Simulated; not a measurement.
# Y: a trial structure relaxed

Aim: relax Y from this start, O type (P6_3/mmc, No. 194), and see where it ends.

Computed with an electronic-structure code (DFT PBE, scalar-relativistic, plane waves, PAW, unless a step's input says otherwise).

## 1. The structure to begin with

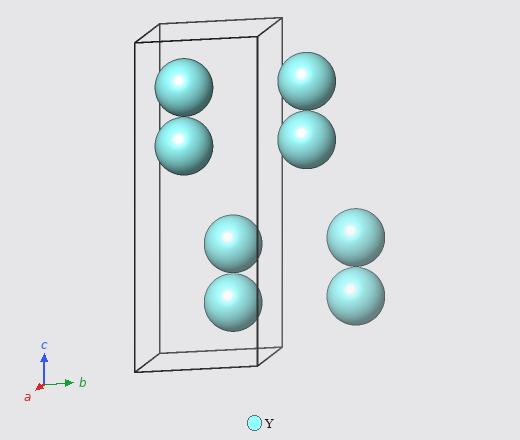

Start, viewed slightly off an axis; yttrium teal. 1×2×1 cells are drawn.

As a file:

```xyz
4
Lattice="4.0664 0.0000 0.0000 -2.0332 3.5216 0.0000 0.0000 0.0000 10.4400" Properties=species:S:1:pos:R:3 pbc="T T T"
Y     0.0000    2.3478    1.6808
Y     2.0332    1.1739    6.9008
Y     0.0000    2.3478    3.5392
Y     2.0332    1.1739    8.7591
```

## 2. Quick check of gap, pressure and forces

The input, input.yaml:

```yaml
crystal:
  lattice:
    - [4.0664292317, 0.0, 0.0]
    - [-2.0332146159, 3.5216310173, 0.0]
    - [0.0, 0.0, 10.4399753949]
  atoms:
    - { symbol: "Y", position: [0.3333333333, 0.6666666667, 0.161] }
    - { symbol: "Y", position: [0.6666666667, 0.3333333333, 0.661] }
    - { symbol: "Y", position: [0.3333333333, 0.6666666667, 0.339] }
    - { symbol: "Y", position: [0.6666666667, 0.3333333333, 0.839] }
basis:
  ecutwfc: 420
kpoints:
  mp_grid: { grid: [6, 6, 2] }
hamiltonian:
  xc: pbe
scf:
  occupations: { method: gaussian, width: 0.1 }
  lower_state_search: "off"
output:
  forces: true
  stress: true
  eigenvalues: true
```

Standard output (excerpt; [...] marks lines left out):

```text
[...]
SCF converged after 10 iterations
Free energy (F): -15374.700530 eV
[...]
E sigma→0 (E₀):  -15374.662362 eV
Entropy (-TS):   -0.076335 eV (-19.084 meV/atom)
Fermi energy:    7.131651 eV
[...]
--- Forces (eV/Å), atoms counted from 1 ---
  atom   1  Y     -0.00000000     0.00000000   -31.40009167
  atom   2  Y      0.00000000    -0.00000000   -31.40009167
  atom   3  Y     -0.00000000     0.00000000    31.40009167
  atom   4  Y      0.00000000    -0.00000000    31.40009167
[...]
--- Stress (GPa, compression-positive) ---
       -9.180610      -0.000000       0.000000
       -0.000000      -9.180610       0.000000
        0.000000       0.000000     119.837982
  P = ⅓ Tr σ = 33.8256 GPa (338.256 kbar)
--- Band table (eV; the first three rows and the last of 14) ---
  k-point 0: bands = ["-37.6529", "-37.6507", "-33.3350", "-33.3280", "-19.6175", "-19.5700", "-16.2678", "-16.2678", "-16.2611", "-16.2611", "-13.7219", "-13.7219", "-13.7097", "-13.7097", "-10.0564", "-9.9108", "3.4560", "3.7767", "5.7073", "6.5330", "7.2385", "7.2385", "7.5260", [...]
[...]
```

Wall time 3.9 s (1 thread of an Arm CPU, shared host); peak memory 0.36 GiB.

The probe gives pressure 33.8 GPa, largest force 31.40 eV/Å, gap on this mesh none (metal). Stress or forces are large, so a loose relaxation on a coarse mesh comes first.

## 3. Rough relaxation on the coarse mesh

input.yaml: that of step 2 with these lines changed.

```diff
@@ -23 +23,6 @@
   eigenvalues: true
+relax:
+  adjacent_minimum: "off"
+  f_tol: 0.04
+  max_steps: 70
+  cell: { stress_tol: 0.4 }
```

Standard output:

```text
Warning: RAYON_NUM_THREADS=1 ignored (pool sized by the plan → 1); use --threads N
Engine: dft, aarch64-unknown-linux-gnu
Pseudopotentials: kind: paw
Pseudopotential: Y, paw, valence charge 11, recommended cutoff 420 eV (normal), Y.paw
Functional definition: PBE
  parameter kappa = 0.804
  parameter beta = 0.06672455060314922
  exchange = pbe_x(kappa = kappa, mu = beta*pi^2/3)
  correlation = pbe_c(beta = beta)
Crystal: 4 atoms, lattice volume = 149.505 Å³
Basis set: ecut = 420 eV, 2903 PW (Γ), exchange–correlation on 60×60×144 points (8 copies of the dense FFT grid, shifted against one another)
Bands: 27, of which v1, the nominal top of the filled ones, is band 22 counted from 1 (21 counted from 0)
Symmetry: 24 space group operations
Space group: P63/mmc (ITA 194), of the structure as read, at distance tolerance 5.3e-5 Å
k-points: 14 of 72
Non-local potential: Y, projectors of the file, l = 0: 3, l = 1: 2, l = 2: 2, l = 3: 1
PAW form: soft (Blöchl's): semilocal exchange-correlation on the pseudo side does not see the compensation charge
PAW one-centre angular grid: Y, 590 points (default); XC on 64 Gauss nodes
Initial density: superposition of atomic densities (neutral atoms: chi_scale 0, normalization atom), corrected by the library's trained network
Initial wavefunctions: pseudopotential atomic-orbital guess
Functional: x = pbe(κ = 0.804, μ = 0.2195149727645171), c = pbe(β = 0.06672455060314922)
SCF iter   1: F=—  HF=-15383.093771 eV  |F-HF|=—  |Δ(HF+E_count)|=         —  Δρ=9.30e-2  dr2=2.58e1  ethr=1.77e-3  ⟨swp⟩=6.6  Hψ=1895  notcnv=0
preconditioner: auto → Resta (q_TF=auto, 2.225 Å⁻¹)  ε∞=31.5  [insulator: Δε(μ)=0.182 eV  Ē_g=1.904 eV  σ=0.100 eV  W_gap=0.80  n_scr=36 (ndim 8)  ℏωp=10.5 eV  f_vac=0.000  D(μ)=3.07/eV (n_scr^D=24)  ε∞_Penn≈31.5]
SCF iter   2: F=—  HF=-15376.813211 eV  |F-HF|=—  |Δ(HF+E_count)|=    6.28e0  Δρ=4.34e-2  dr2=7.15e0  ethr=1.77e-3  ⟨swp⟩=3.1  Hψ=956  notcnv=0  defer=6
preconditioner: auto → Kerker (q_TF=auto, 2.225 Å⁻¹)  [metal: Δε(μ)=0.054 eV  Ē_g=1.700 eV  σ=0.100 eV  W_gap=0.30  n_scr=36 (ndim 8)  ℏωp=10.5 eV  f_vac=0.000  D(μ)=7.28/eV (n_scr^D=50)]
SCF iter   3: F=—  HF=-15374.748023 eV  |F-HF|=—  |Δ(HF+E_count)|=    2.07e0  Δρ=1.64e-2  dr2=3.23e-1  ethr=1.77e-3  ⟨swp⟩=3.1  Hψ=839  notcnv=0  defer=6
SCF iter   4: F=—  HF=-15374.728389 eV  |F-HF|=—  |Δ(HF+E_count)|=   1.96e-2  Δρ=6.15e-3  dr2=1.47e-1  ethr=7.34e-4  ⟨swp⟩=3.6  Hψ=810  notcnv=0  defer=1
SCF iter   5: F=—  HF=-15374.701238 eV  |F-HF|=—  |Δ(HF+E_count)|=   2.72e-2  Δρ=1.50e-3  dr2=7.20e-3  ethr=3.34e-4  ⟨swp⟩=1.8  Hψ=403  notcnv=0  defer=1
SCF iter   6: F=—  HF=-15374.700833 eV  |F-HF|=—  |Δ(HF+E_count)|=   4.05e-4  Δρ=5.57e-4  dr2=8.91e-4  ethr=1.64e-5  ⟨swp⟩=2.0  Hψ=456  notcnv=0  defer=1
SCF iter   7: F=—  HF=-15374.700726 eV  |F-HF|=—  |Δ(HF+E_count)|=   1.07e-4  Δρ=9.84e-5  dr2=2.80e-5  ethr=2.02e-6  ⟨swp⟩=2.1  Hψ=445  notcnv=0  defer=1
SCF iter   8: F=—  HF=-15374.700531 eV  |F-HF|=—  |Δ(HF+E_count)|=   1.95e-4  Δρ=5.09e-5  dr2=7.00e-6  ethr=6.36e-8  ⟨swp⟩=2.5  Hψ=672  notcnv=0  defer=1
SCF iter   9: F=—  HF=-15374.700530 eV  |F-HF|=—  |Δ(HF+E_count)|=   9.62e-7  Δρ=1.28e-5  dr2=3.98e-7  ethr=1.59e-8  ⟨swp⟩=2.1  Hψ=453  notcnv=0  defer=1
SCF iter  10: F=-15374.700530 eV  HF=-15374.700530 eV  |F-HF|=1.28e-8  |Δ(HF+E_count)|=   3.10e-8  Δρ=3.04e-6  dr2=2.46e-8  ethr=2.27e-10  ⟨swp⟩=7.7  Hψ=1808  notcnv=0
SCF 1 converged in 10 iterations: F = -15374.700530 eV  dr2 = 2.46e-8
relax step   1: F+E_penalty+E_count = -15374.70052986 eV  Δ(F+E_penalty+E_count) = +0.000e0 eV  max|allowed force component| = 3.140e1 eV/Å  Δτ_max = 0.0000 Å  P = +33.826 GPa  Ω = 149.505 Å³  (10 SCF iters, dr2 threshold 1.00e-7 eV, accepted)
Crystal: 4 atoms, lattice volume = 151.890 Å³
Basis set: ecut = 420 eV, 2975 PW (Γ), exchange–correlation on 60×60×144 points (8 copies of the dense FFT grid, shifted against one another)
Initial density: handed on by an earlier stage of this run
Initial wavefunctions: those handed on with the density
SCF iter   1: F=—  HF=-15390.618271 eV  |F-HF|=—  |Δ(HF+E_count)|=         —  Δρ=4.37e-2  dr2=7.84e0  ethr=3.10e-3  ⟨swp⟩=6.5  Hψ=1754  notcnv=0
preconditioner: auto → Kerker (q_TF=auto, 2.219 Å⁻¹)  [metal: Δε(μ)=0.062 eV  Ē_g=1.972 eV  σ=0.100 eV  W_gap=0.32  n_scr=36 (ndim 8)  ℏωp=10.4 eV  f_vac=0.000  D(μ)=5.88/eV (n_scr^D=50)]
SCF iter   2: F=—  HF=-15389.044034 eV  |F-HF|=—  |Δ(HF+E_count)|=    1.57e0  Δρ=2.44e-2  dr2=2.58e0  ethr=3.10e-3  ⟨swp⟩=3.1  Hψ=729  notcnv=0  defer=9
SCF iter   3: F=—  HF=-15388.389155 eV  |F-HF|=—  |Δ(HF+E_count)|=   6.55e-1  Δρ=4.35e-3  dr2=3.36e-2  ethr=3.10e-3  ⟨swp⟩=2.9  Hψ=721  notcnv=0  defer=9
SCF iter   4: F=—  HF=-15388.385402 eV  |F-HF|=—  |Δ(HF+E_count)|=   3.75e-3  Δρ=1.72e-3  dr2=1.11e-2  ethr=7.63e-5  ⟨swp⟩=3.0  Hψ=789  notcnv=0  defer=4
SCF iter   5: F=—  HF=-15388.383108 eV  |F-HF|=—  |Δ(HF+E_count)|=   2.29e-3  Δρ=4.71e-4  dr2=1.00e-3  ethr=2.52e-5  ⟨swp⟩=2.0  Hψ=424  notcnv=0  defer=4
SCF iter   6: F=—  HF=-15388.382936 eV  |F-HF|=—  |Δ(HF+E_count)|=   1.72e-4  Δρ=6.33e-5  dr2=9.57e-6  ethr=2.28e-6  ⟨swp⟩=2.1  Hψ=495  notcnv=0  defer=4
SCF iter   7: F=—  HF=-15388.382696 eV  |F-HF|=—  |Δ(HF+E_count)|=   2.40e-4  Δρ=1.46e-5  dr2=4.54e-7  ethr=2.18e-8  ⟨swp⟩=2.0  Hψ=638  notcnv=0  defer=4
SCF iter   8: F=-15388.382696 eV  HF=-15388.382696 eV  |F-HF|=1.95e-10  |Δ(HF+E_count)|=   6.04e-8  Δρ=3.03e-6  dr2=1.59e-8  ethr=9.09e-10  ⟨swp⟩=6.3  Hψ=1544  notcnv=0
SCF 2 converged in 8 iterations: F = -15388.382696 eV  dr2 = 1.59e-8
relax step   2: F+E_penalty+E_count = -15388.38269590 eV  Δ(F+E_penalty+E_count) = -1.368e1 eV  max|allowed force component| = 6.686e0 eV/Å  Δτ_max = 0.1950 Å  P = +2.555 GPa  Ω = 151.890 Å³  energy of the carried Pulay correction = -1.140e-4 eV  (8 SCF iters, dr2 threshold 4.00e-7 eV, accepted)
Crystal: 4 atoms, lattice volume = 139.571 Å³
Basis set: ecut = 420 eV, 2737 PW (Γ), exchange–correlation on 60×60×144 points (8 copies of the dense FFT grid, shifted against one another)
iter 1 solved again at ethr=8.34e-4 eV; its pass at ethr=3.10e-3 eV (dr2=3.67e-1 eV) is discarded
SCF iter   1: F=—  HF=-15390.743063 eV  |F-HF|=—  |Δ(HF+E_count)|=         —  Δρ=1.10e-2  dr2=3.69e-1  ethr=8.34e-4  ⟨swp⟩=1.0  Hψ=2226  notcnv=0
preconditioner: auto → Kerker (q_TF=auto, 2.251 Å⁻¹)  [metal: Δε(μ)=0.084 eV  Ē_g=1.955 eV  σ=0.100 eV  W_gap=0.42  n_scr=36 (ndim 8)  ℏωp=10.9 eV  f_vac=0.000  D(μ)=11.56/eV (n_scr^D=138)]
SCF iter   2: F=—  HF=-15390.669059 eV  |F-HF|=—  |Δ(HF+E_count)|=   7.40e-2  Δρ=5.68e-3  dr2=1.07e-1  ethr=8.34e-4  ⟨swp⟩=1.6  Hψ=397  notcnv=0
SCF iter   3: F=—  HF=-15390.642981 eV  |F-HF|=—  |Δ(HF+E_count)|=   2.61e-2  Δρ=6.26e-4  dr2=7.13e-4  ethr=2.42e-4  ⟨swp⟩=2.2  Hψ=559  notcnv=0
SCF iter   4: F=—  HF=-15390.642962 eV  |F-HF|=—  |Δ(HF+E_count)|=   1.93e-5  Δρ=1.49e-4  dr2=7.64e-5  ethr=1.62e-6  ⟨swp⟩=2.0  Hψ=632  notcnv=0
SCF iter   5: F=—  HF=-15390.642840 eV  |F-HF|=—  |Δ(HF+E_count)|=   1.22e-4  Δρ=4.44e-5  dr2=5.74e-6  ethr=1.74e-7  ⟨swp⟩=2.5  Hψ=647  notcnv=0
SCF iter   6: F=-15390.642839 eV  HF=-15390.642839 eV  |F-HF|=1.06e-7  |Δ(HF+E_count)|=   1.07e-6  Δρ=9.96e-6  dr2=2.63e-7  ethr=9.09e-10  ⟨swp⟩=4.6  Hψ=1796  notcnv=0
SCF 3 converged in 6 iterations: F = -15390.642839 eV  dr2 = 2.63e-7
relax step   3: F+E_penalty+E_count = -15390.64283896 eV  Δ(F+E_penalty+E_count) = -2.260e0 eV  max|allowed force component| = 4.549e0 eV/Å  Δτ_max = 0.0451 Å  P = +1.432 GPa  Ω = 139.571 Å³  energy of the carried Pulay correction = +4.952e-4 eV  (6 SCF iters, dr2 threshold 4.00e-7 eV, accepted)
[... 11 lines left out ...]
relax step   4: F+E_penalty+E_count = -15392.66061751 eV  Δ(F+E_penalty+E_count) = -2.018e0 eV  max|allowed force component| = 2.341e0 eV/Å  Δτ_max = 0.0841 Å  P = +2.196 GPa  Ω = 127.533 Å³  energy of the carried Pulay correction = +1.143e-3 eV  (6 SCF iters, dr2 threshold 4.00e-7 eV, accepted)
[... 11 lines left out ...]
relax step   5: F+E_penalty+E_count = -15393.62741522 eV  Δ(F+E_penalty+E_count) = -9.668e-1 eV  max|allowed force component| = 9.952e-1 eV/Å  Δτ_max = 0.0734 Å  P = +1.327 GPa  Ω = 126.947 Å³  energy of the carried Pulay correction = +1.176e-3 eV  (6 SCF iters, dr2 threshold 4.00e-7 eV, accepted)
[... 11 lines left out ...]
relax step   6: F+E_penalty+E_count = -15393.96980659 eV  Δ(F+E_penalty+E_count) = -3.424e-1 eV  max|allowed force component| = 3.249e-1 eV/Å  Δτ_max = 0.0643 Å  P = +0.611 GPa  Ω = 129.186 Å³  energy of the carried Pulay correction = +1.051e-3 eV  (6 SCF iters, dr2 threshold 4.00e-7 eV, accepted)
[... 12 lines left out ...]
relax step   7: F+E_penalty+E_count = -15394.03138160 eV  Δ(F+E_penalty+E_count) = -6.158e-2 eV  max|allowed force component| = 1.389e-1 eV/Å  Δτ_max = 0.0665 Å  P = +0.529 GPa  Ω = 132.334 Å³  energy of the carried Pulay correction = +8.780e-4 eV  (6 SCF iters, dr2 threshold 4.00e-7 eV, accepted)
[... 10 lines left out ...]
relax step   8: F+E_penalty+E_count = -15394.03601534 eV  Δ(F+E_penalty+E_count) = -4.634e-3 eV  max|allowed force component| = 6.792e-2 eV/Å  Δτ_max = 0.0228 Å  P = -0.609 GPa  Ω = 135.207 Å³  energy of the carried Pulay correction = +7.237e-4 eV  (5 SCF iters, dr2 threshold 4.00e-7 eV, accepted)
[... 10 lines left out ...]
relax step   9: F+E_penalty+E_count = -15394.04095178 eV  Δ(F+E_penalty+E_count) = -4.936e-3 eV  max|allowed force component| = 9.371e-4 eV/Å  Δτ_max = 0.0057 Å  P = +0.008 GPa  Ω = 133.225 Å³  energy of the carried Pulay correction = +8.298e-4 eV  (5 SCF iters, dr2 threshold 4.00e-7 eV, accepted)
Basis set: ecut = 420 eV, 2579 PW (Γ), exchange–correlation on 48×48×180 points (8 copies of the dense FFT grid, shifted against one another)
Initial wavefunctions: pseudopotential atomic-orbital guess (no wavefunctions were taken with the density)
iter 1 solved again at ethr=9.79e-8 eV; its pass at ethr=3.10e-3 eV (dr2=4.31e-5 eV) is discarded
SCF iter   1: F=—  HF=-15394.042667 eV  |F-HF|=—  |Δ(HF+E_count)|=         —  Δρ=1.37e-4  dr2=4.03e-6  ethr=9.79e-8  ⟨swp⟩=3.4  Hψ=2623  notcnv=0
preconditioner: auto → Kerker (q_TF=auto, 2.268 Å⁻¹)  [metal: Δε(μ)=0.013 eV  Ē_g=2.148 eV  σ=0.100 eV  W_gap=0.07  n_scr=26 (ndim 8)  ℏωp=11.1 eV  f_vac=0.000  D(μ)=5.96/eV (n_scr^D=52)]
SCF iter   2: F=—  HF=-15394.042676 eV  |F-HF|=—  |Δ(HF+E_count)|=   8.26e-6  Δρ=7.21e-5  dr2=1.07e-6  ethr=9.15e-9  ⟨swp⟩=2.2  Hψ=666  notcnv=0
SCF iter   3: F=—  HF=-15394.042679 eV  |F-HF|=—  |Δ(HF+E_count)|=   3.13e-6  Δρ=3.87e-6  dr2=7.83e-9  ethr=2.43e-9  ⟨swp⟩=2.0  Hψ=682  notcnv=0
SCF iter   4: F=-15394.042679 eV  HF=-15394.042679 eV  |F-HF|=8.19e-11  |Δ(HF+E_count)|=   9.21e-9  Δρ=4.86e-7  dr2=4.73e-10  ethr=5.82e-12  ⟨swp⟩=5.1  Hψ=1390  notcnv=0
SCF 10 converged in 4 iterations: F = -15394.042679 eV  dr2 = 4.73e-10
relax step  10: F+E_penalty+E_count = -15394.04267887 eV  Δ(F+E_penalty+E_count) = -1.727e-3 eV  max|allowed force component| = 5.666e-4 eV/Å  Δτ_max = 0.0000 Å  P = +0.032 GPa  Ω = 133.225 Å³  stress off target by 8.92e-2 GPa  SCF on the basis re-selected at this cell (its energy is not comparable with the rows above)  (4 SCF iters)
basis re-selected at this cell: Δ(F+E_penalty+E_count) = -1.727e-3 eV, ΔP = +0.024 GPa vs the last step (what re-selecting the basis moved, of the pressure what is left beyond the Pulay correction that the steps carried, after the strain that the cell walked since its last selection, with what the two solves' SCF thresholds leave and, on support functions, any second-order correction that the steps lacked; it is no measure of the basis error at this ecutwfc). The dense FFT grid was sized anew with the basis: this SCF ran on 24×24×90 points, the steps before it on 30×30×72, so part of this shift can come from that change (see relax.cell in the input reference). This SCF's stress stands 8.92e-2 GPa from its target on what of the cell is left free (relax.cell.stress_tol is 4.00e-1 GPa) and its largest allowed force component is 5.67e-4 eV/Å (relax.f_tol is 4.00e-2 eV/Å): within both
SCF converged after 4 iterations
Free energy (F): -15394.042679 eV
Harris-Foulkes:  -15394.042679 eV  (|F-HF|=8.19e-11)
Internal energy: -15394.012882 eV  (E = F + TS)
E sigma→0 (E₀):  -15394.027780 eV
Entropy (-TS):   -0.029797 eV (-7.449 meV/atom)
Fermi energy:    9.077980 eV
--- Per-component energies (eV) ---
  E_band       = -495.432192
  E_kinetic    = 1219.327346
  E_local      = -2563.452692  (includes V_loc(G=0)·N_el)
  E_nonlocal   = 201.435568
  E_hartree    = 827.407993
  E_xc         = -691.733151
  E_vxc        = -794.195852  (∫ρ·V_xc dr)
  E_paw        = -11301.645042  (= ΣΔE_a)
  E_vpaw       = -213.362065  (= ΣTr[D̂ρ^β])
  E_aug_tail   = 0.000012  (compensation charges beyond the density's cutoff)
  E_ewald      = -3085.352916
  E_smearing   = -0.029797  (= −TS)
  E_closure    = 0.000000  (closes the sum)
  Σ components = -15394.042679   (vs F -15394.042679, Δ=0.00e0)
--- Forces (eV/Å), atoms counted from 1 ---
  atom   1  Y      0.00000000    -0.00000000     0.00056657
  atom   2  Y     -0.00000000     0.00000000     0.00056657
  atom   3  Y      0.00000000    -0.00000000    -0.00056657
  atom   4  Y     -0.00000000     0.00000000    -0.00056657
  max |Σ_I F_I| component: 7.70e-34 eV/Å
--- Stress (GPa, compression-positive) ---
        0.003950      -0.000000       0.000000
       -0.000000       0.003950      -0.000000
        0.000000      -0.000000       0.089212
  P = ⅓ Tr σ = 0.0324 GPa (0.324 kbar)
--- Band table (eV; the first three rows and the last of 14) ---
  k-point 0: bands = ["-33.5054", "-33.4870", "-33.4542", "-33.4355", "-13.8025", "-13.5850", "-13.4213", "-13.2515", "-13.2515", "-13.2331", "-13.2331", "-13.1973", "-13.1973", "-13.1885", "-13.1786", "-13.1786", "4.5952", "5.6104", "5.9340", "7.2200", "8.7760", "9.2298", "10.1767", "10.8122", "10.8978", "10.8978", "11.0963"]
  k-point 1: bands = ["-33.4979", "-33.4979", "-33.4432", "-33.4432", "-13.7239", "-13.7239", "-13.2748", "-13.2748", "-13.2438", "-13.2438", "-13.2438", "-13.2438", "-13.1864", "-13.1864", "-13.1864", "-13.1864", "4.9151", "4.9151", "6.7546", "6.7546", "8.9909", "8.9909", "10.4915", "10.4915", "10.9732", "10.9732", "10.9732"]
  k-point 2: bands = ["-33.4885", "-33.4702", "-33.4433", "-33.4248", "-13.7659", "-13.5607", "-13.4655", "-13.3786", "-13.3458", "-13.3234", "-13.2960", "-13.2883", "-13.2694", "-13.2221", "-13.2028", "-13.1792", "5.2065", "6.1823", "6.4556", "7.8689", "8.8362", "8.9593", "10.0096", "10.3562", "10.3668", "10.5980", "10.6639"]
  k-point 13: bands = ["-33.4166", "-33.4166", "-33.3989", "-33.3989", "-13.6569", "-13.6569", "-13.6389", "-13.6389", "-13.6327", "-13.6327", "-13.5127", "-13.5127", "-13.4225", "-13.4225", "-13.2661", "-13.2661", "8.5523", "8.5523", "8.7624", "8.7624", "9.0707", "9.0707", "9.0833", "9.0833", "9.2138", "9.2138", "11.0049"]
--- Relaxed structure (9 steps of the walk, 9 accepted, 1 SCFs on fresh bases) ---
  F+E_penalty+E_count = -15394.04267887 eV   max|allowed force component| = 5.666e-4 eV/Å   (the final SCF, on the basis selected at the relaxed cell)
  cell:  # Å, volume = 133.2248 Å³
    - [3.513188333797234, 2.494006365162023e-11, 0.0]
    - [-1.7565941669202156, 3.042510345335059, 0.0]
    - [0.0, 0.0, 12.463827982669407]
  atoms:
    - { symbol: Y, position: [0.33333333333333326, 0.6666666666666665, 0.11202049818739139] }
    - { symbol: Y, position: [0.6666666666666665, 0.33333333333333326, 0.6120204981873913] }
    - { symbol: Y, position: [0.33333333333333326, 0.6666666666666665, 0.3879795018126085] }
    - { symbol: Y, position: [0.6666666666666665, 0.33333333333333326, 0.8879795018126085] }
```

Run time: 32 s. Hardware: 1 thread of an Arm CPU, shared host; peak memory 0.38 GiB.

Relaxation path:

| step | energy from step 1 (eV/cell) | largest force component (eV/Å) | pressure (GPa) | volume (Å³) |
| --- | --- | --- | --- | --- |
| 1 | 0.0000 | 31.4001 | 33.83 | 149.51 |
| 2 | -13.6822 | 6.6856 | 2.56 | 151.89 |
| 3 | -15.9423 | 4.5486 | 1.43 | 139.57 |
| 4 | -17.9601 | 2.3412 | 2.20 | 127.53 |
| 5 | -18.9269 | 0.9952 | 1.33 | 126.95 |
| 6 | -19.2693 | 0.3249 | 0.61 | 129.19 |
| 7 | -19.3309 | 0.1389 | 0.53 | 132.33 |
| 8 | -19.3355 | 0.0679 | -0.61 | 135.21 |
| 9 | -19.3404 | 0.0009 | 0.01 | 133.22 |
| 10 | -19.3421 | 0.0006 | 0.03 | 133.22 |

Step 1 is the start. Step 10 repeats the geometry before it on a plane-wave basis chosen anew for that cell, so its energy need not be comparable with the rows above.

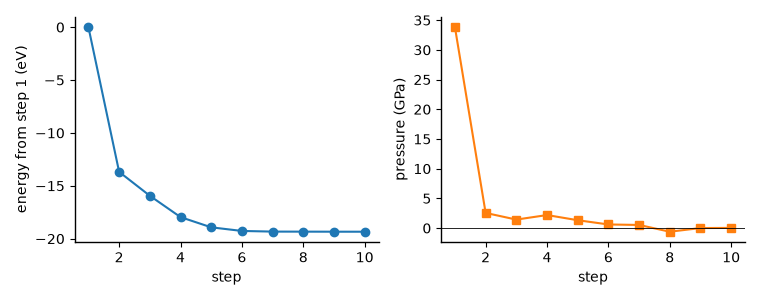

Energy and pressure along the relaxation.

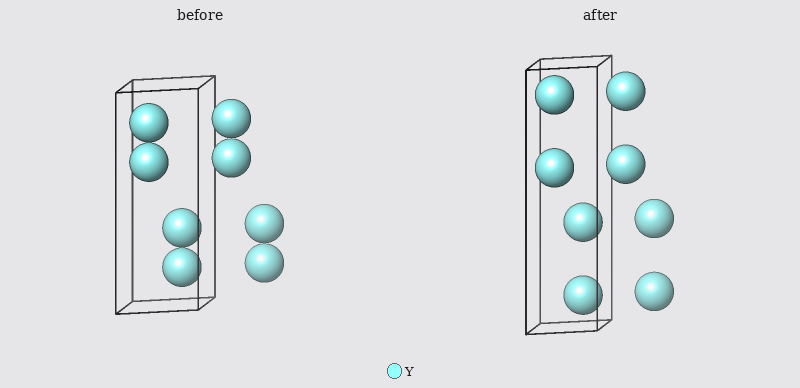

The structure before (left) and after (right) the relaxation, drawn at the same scale.

|  | before | after | change |
| --- | --- | --- | --- |
| a (Å) | 4.066 | 3.513 | -13.6 % |
| b (Å) | 4.066 | 3.513 | -13.6 % |
| c (Å) | 10.440 | 12.464 | +19.4 % |
| volume (Å³/atom) | 37.38 | 33.31 | -10.9 % |
| shortest distance (Å) | 1.858 | 3.440 | +85.1 % |
| space group (0.01 Å) | P6_3/mmc | P6_3/mmc | same |

Forces and stress were held to the start's 24 operations: a distortion of lower symmetry was not tested.

(Continued in part 2 of 2.)
